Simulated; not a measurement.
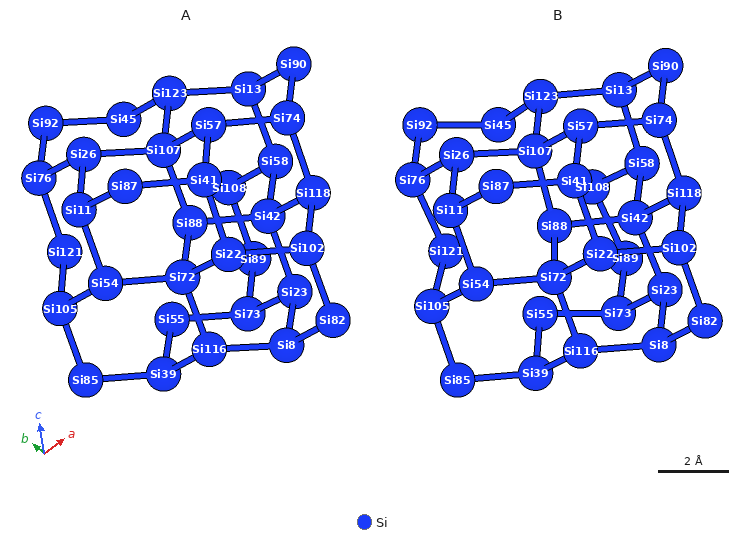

Two geometries of a defect cell of composition Si126 (cell charge −1), drawn at one scale. One is the start of a relaxation, the other its converged end. A ball-and-stick model of the atoms within 5.8 Å of the atom that moves most (axes of the cell of the calculation (origin shifted)), seen slightly off an axis.

Theory: DFT, PBEsol, PAW, plane waves. (plane-wave cutoff 420 eV; k-point mesh 1 × 1 × 1; mesh shifted by (0.25, 0.25, 0.25); collinear spin; atoms relaxed in a fixed cell; force threshold 0.03 eV/Å; at most 80 steps)

> Which geometry has the lower energy?

Structure B is the relaxed one. The atoms of the start lie slightly off their symmetric places, so part of the fall in energy undoes that. The energy falls by 1.521 eV per cell of the calculation in 3 geometry steps. Largest force component: 1.2 eV/Å at the start, 0.016 eV/Å at the end. The largest move is that of Si88, 0.27 Å roughly along [−2 3 −1]. The lattice vectors keep their values. Some distances before and after: Si55–Si73 2.284 → 2.369 Å, Si74–Si90 2.275 → 2.354 Å, Si89–Si108 2.296 → 2.370 Å, Si39–Si116 2.413 → 2.354 Å. Among the angles between lasting bonds that change: Si42–Si88–Si72 111.8° → 104.8°, Si88–Si42–Si118 107.2° → 114.1°, Si42–Si88–Si107 109.9° → 103.4°.

Limits of the set-up: the cell is charged, on a uniform background, and energies carry no finite-size correction.

Run time: the PBEsol relaxation behind this (126 atoms in its input) took 12 s of wall time on one NVIDIA GB200 GPU, with 8 threads of Arm Neoverse V2. Command: `dft run in.yaml --threads 8 --pin off --max-ram 118750MiB --runs-dir r --events-out ev --progress --plain --backend cuda --devices 0, --max-vram 170GiB`. The host was shared, and the program was a development build.
